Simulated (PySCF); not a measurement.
```yaml
atoms:
  - { symbol: C, position_ang: [-2.2264, 0.8389, -0.6281] }
  - { symbol: C, position_ang: [-1.0061, 0.1847, 0.0230] }
  - { symbol: C, position_ang: [-0.8945, -1.2707, -0.4364] }
  - { symbol: C, position_ang: [-1.1320, 0.2449, 1.5451] }
  - { symbol: C, position_ang: [0.2420, 0.9787, -0.4243] }
  - { symbol: N, position_ang: [1.4716, 0.3536, -0.0250] }
  - { symbol: N, position_ang: [1.9836, 0.4567, 1.1982] }
  - { symbol: N, position_ang: [3.0570, -0.2322, 1.2683] }
  - { symbol: C, position_ang: [3.2999, -0.8233, 0.0833] }
  - { symbol: C, position_ang: [2.2776, -0.4501, -0.7544] }
  - { symbol: F, position_ang: [2.0123, -0.7217, -2.0278] }
  - { symbol: H, position_ang: [-2.2884, 1.8915, -0.3611] }
  - { symbol: H, position_ang: [-3.1359, 0.3481, -0.2918] }
  - { symbol: H, position_ang: [-2.1767, 0.7603, -1.7119] }
  - { symbol: H, position_ang: [-0.6803, -1.3280, -1.5019] }
  - { symbol: H, position_ang: [-0.1089, -1.7927, 0.1066] }
  - { symbol: H, position_ang: [-1.8292, -1.7930, -0.2494] }
  - { symbol: H, position_ang: [-0.2152, -0.0922, 2.0233] }
  - { symbol: H, position_ang: [-1.3269, 1.2634, 1.8727] }
  - { symbol: H, position_ang: [-1.9512, -0.3871, 1.8790] }
  - { symbol: H, position_ang: [0.2546, 1.0704, -1.5139] }
  - { symbol: H, position_ang: [0.2186, 1.9740, 0.0255] }
  - { symbol: H, position_ang: [4.1499, -1.4471, -0.0890] }
```

Geometry: GFN2-xTB.

Method: PBE0/pcSseg-1, SCF density, gas phase, non-relativistic in PySCF 2.14.0.

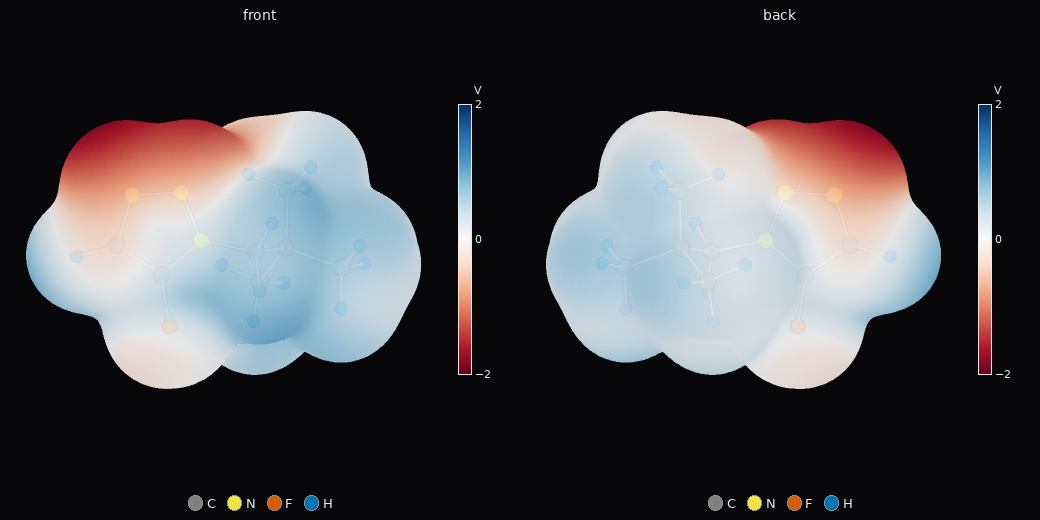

C7H12FN3 (SMILES CC(C)(C)Cn1nncc1F). The electrostatic potential painted on the density surface at 0.001 e/bohr³, seen from the front and from behind; the colour scale runs from red (negative) to blue (positive).

Which sites attract a positive test charge, and which a negative one?

Answer. A positive charge is drawn to the negative regions and a negative charge to the positive ones. The most negative region (about −1.8 V, or −42 kcal/mol for a unit charge) lies over N8, the most positive (about +1.0 V, or +23 kcal/mol for a unit charge) over H21. N8 is a likely acceptor of a hydrogen bond.

The PBE0/pcSseg-1 NMR shielding run behind this (23 atoms in its input) needed 75 s of wall time on one thread (processor not recorded).
